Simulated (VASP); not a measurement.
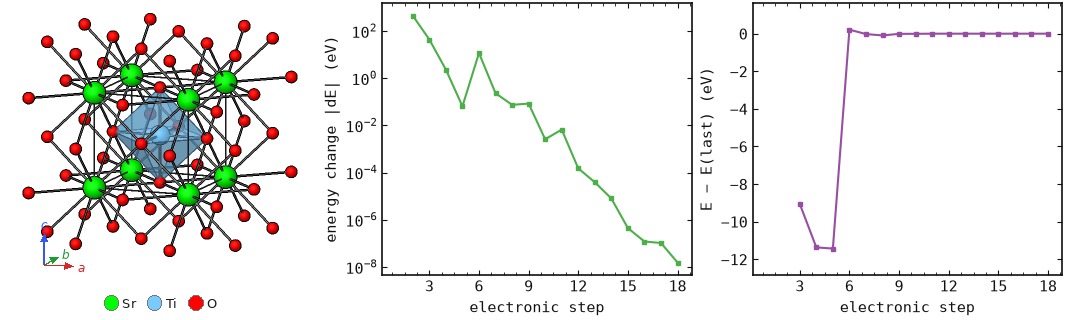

Beside the plot: the structure in its conventional cell.

The plot shows the electronic steps of a calculation: energy change |dE|, free energy less its last value. The first two energies lie far off the scale and aren't drawn.

SrTiO₃ (5 atoms in the cell), run with VASP.

INCAR
```
ENCUT = 520.000000
SIGMA = 0.020000
EDIFF = 1.00e-07
GGA = PE
PREC = Accurate
IBRION = -1
ISIF = 2
ISMEAR = -1
NBANDS = 28
NELM = 120
NSW = 0
LASPH = .TRUE.
LCHARG = .FALSE.
LWAVE = .FALSE.
LREAL = .FALSE.
LDAU = .TRUE.
LDAUTYPE = 2
LDAUL = -1 2 -1
LDAUU = 0 4.0 0
LDAUJ = 0 0 0
LMAXMIX = 4
```

KPOINTS
```
KPOINTS created by Atomic Simulation Environment
0
Gamma
6 6 6
0 0 0
```

POSCAR
```
Sr Ti O
 1.0000000000000000
     4.0240570466000003    0.0000000000000000    0.0000000000000000
     0.0000000000000000    4.0240570466000003    0.0000000000000000
     0.0000000000000000    0.0000000000000000    3.8422348202999999
 Sr  Ti  O
   1   1   3
Cartesian
  0.0000000000000000  0.0000000000000000  0.0000000000000000
  2.0120285233000001  2.0120285233000001  1.9211174101500004
  2.0120285233000001  2.0120285233000001  0.0000000000000000
  2.0120285233000001  0.0000000000000000  1.9211174101500004
  0.0000000000000000  2.0120285233000001  1.9211174101500004
```

> Was self-consistency reached?

It converged, after 18 steps. The energy change falls unevenly and jumps up by a factor of two or more twice on the way down, most sharply at step 6 (by a factor of about 200). The jump at step 6 comes where the charge density, held fixed for the first 5 steps, starts to be updated.

The VASP run behind this (5 atoms in its input) took 71 s on one MPI rank of Intel Xeon Platinum 8488C. Launch command: `mpirun -np 1 vasp_std`. The host was shared with other jobs.
